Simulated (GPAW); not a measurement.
# W2CCl2 MXene monolayer: dipole along the normal against field, fitted and tested on a withheld row

System: W2CCl2 MXene monolayer, 2 Cl, 2 W and 1 C in the cell. Cell as run: a = 3.379, b = 3.379, c = 21.452 Å, angles 90.0, 90.0, 120.0°, 5 atoms. From the study “W2CCl2 MXene monolayer in an electric field”.

Method: GPAW, PAW setups; layer in a repeated cell with vacuum, relaxation of atoms and in-plane cell; induced dipole against applied field (GPAW 26.7.0). Settings shared by all rows: cutoff 500 eV. The layer's cell and atoms come from the relaxation; spin-orbit coupling and temperature are left out.

Computed values, one withheld:

| field (V/Å) | dipole along the normal (e·Å) |
| --- | --- |
| -0.2 | -0.0760 |
| -0.1 | -0.0380 |
| -0.05 | -0.0190 |
| 0 | 0.0005 |
| 0.05 | ? |
| 0.1 | 0.0380 |
| 0.2 | 0.0760 |
| 0.3 | 0.1140 |

**Question.** Fit the rows given and predict the dipole along the normal at field = 0.05 V/Å.

**Law.** In a weak field the induced dipole is proportional to the field, so the points should lie on a straight line whose intercept is the permanent dipole. In symbols, p = c0 + c1 F, with dipole along the normal in e·Å.

**Fit.** Least squares on 7 rows: the means are 0.0357143 for F and 0.0136429 for the value; the sums about the means are Sxx = 0.183571 and Sxy = 0.0697393. So c1 = Sxy/Sxx = 0.379903 and c0 = 0.0136429 − c1 × 0.0357143 = 7.4903e-5.

| field (V/Å) | computed | fit | computed − fit |
| --- | --- | --- | --- |
| -0.2 | -0.0760 | -0.07591 | -0.00009 |
| -0.1 | -0.0380 | -0.03792 | -0.00008 |
| -0.05 | -0.0190 | -0.01892 | -0.00008 |
| 0 | 0.0005 | 0.00007 | 0.00043 |
| 0.1 | 0.0380 | 0.03807 | -0.00007 |
| 0.2 | 0.0760 | 0.07606 | -0.00006 |
| 0.3 | 0.1140 | 0.11405 | -0.00005 |

The slope, 0.38 e Å²/V, is the response of the cell; times 14.40 eV Å it is a polarisability volume α of 5.47 Å³. Over the cell's area of 9.887 Å², 4πα/A = 6.95 Å, which in a slab model is d (1 − 1/ε).

**Prediction.** At field = 0.05 V/Å the law predicts 0.01907 e·Å. The computed value is 0.0190 e·Å, within one unit of its last digit of the prediction. The row lies between fitted rows, so this is an interpolation. The miss is of the size of the rounding of the printed values.

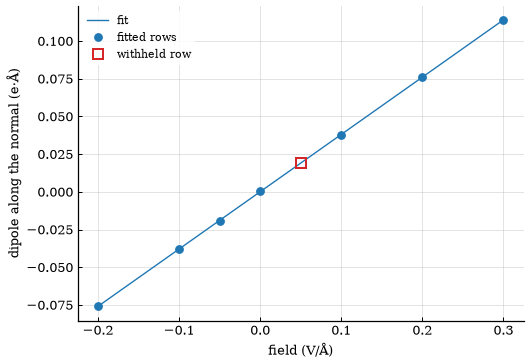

The rows, the fitted law and the withheld row.

Wall times in the study that this comes from, which may hold more runs than are used here (GPAW, whole script, PBE, W2CCl2, 5 atoms, k-mesh 12×12, cutoff 500 eV): 8 runs, 1.7 to 7.4 min each, on 1 thread of Arm Neoverse V1, shared host.

[Hosts, paths, dates, database ids (printed as entryN), source tags and the programs' standing remarks are cut or masked in the printed files.]
